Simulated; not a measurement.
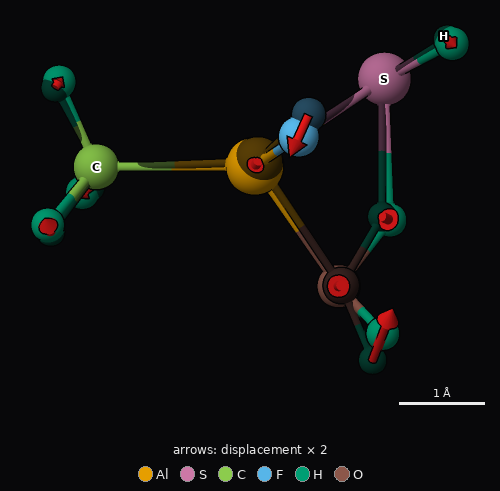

A constrained relaxation of CH6AlFOS. The starting structure is drawn faded, the final one solid; red arrows show the displacements, 2 times their true length. The two geometries are superimposed by the best rigid fit.

A ball-and-stick model, seen face on.

The reaction that was planned forms Al1–O6, S2–H5 and breaks Al1–S2, H5–O6 (atoms numbered from 1 in input order).

Computed with an electronic-structure code, RKS PBE0-D4/def2-SVP. (held fixed: the distance between atoms 1 (Al) and 6 (O), the distance between atoms 2 (S) and 5 (H), the distance between atoms 1 (Al) and 2 (S), the distance between atoms 5 (H) and 6 (O), counting from 1; force threshold 0.04 eV/Å; at most 150 steps)

**Atoms of which element are displaced furthest, and by how much?**

Hydrogen: up to 0.47 Å, against 0.29 Å for fluorine.

**What happened in the run?**

The energy falls by 24.0 kJ/mol in 9 geometry steps. Largest force component left free by the constraints: 1.1 eV/Å at the start, 0.021 eV/Å at the end. The largest move after the best rigid fit is that of an H atom, 0.47 Å. Largest moves by element: H 0.47 Å, F 0.29 Å, O 0.25 Å, Al 0.13 Å, S 0.04 Å, C 0.04 Å. Near-neighbour distances that change, for instance: Al–C 1.973 → 1.932 Å, H–S 1.330 → 1.352 Å, Al–F 1.663 → 1.680 Å, C–H 1.091 → 1.102 Å. Bond angles that change, for instance: Al–O–H 163.4° → 125.3°, S–H–O 150.0° → 139.9°, Al–O–H 76.8° → 84.5°.

The PBE0-D4/def2-SVP run behind this (11 atoms in its input) needed 7.5 s of wall time on 8 threads of Intel Xeon 6975P-C. The command was `dft run in.yaml --threads 8 --pin off --events-out ev --progress --plain --max-ram 19148MiB`. The host was shared with other jobs. The program was a development build.
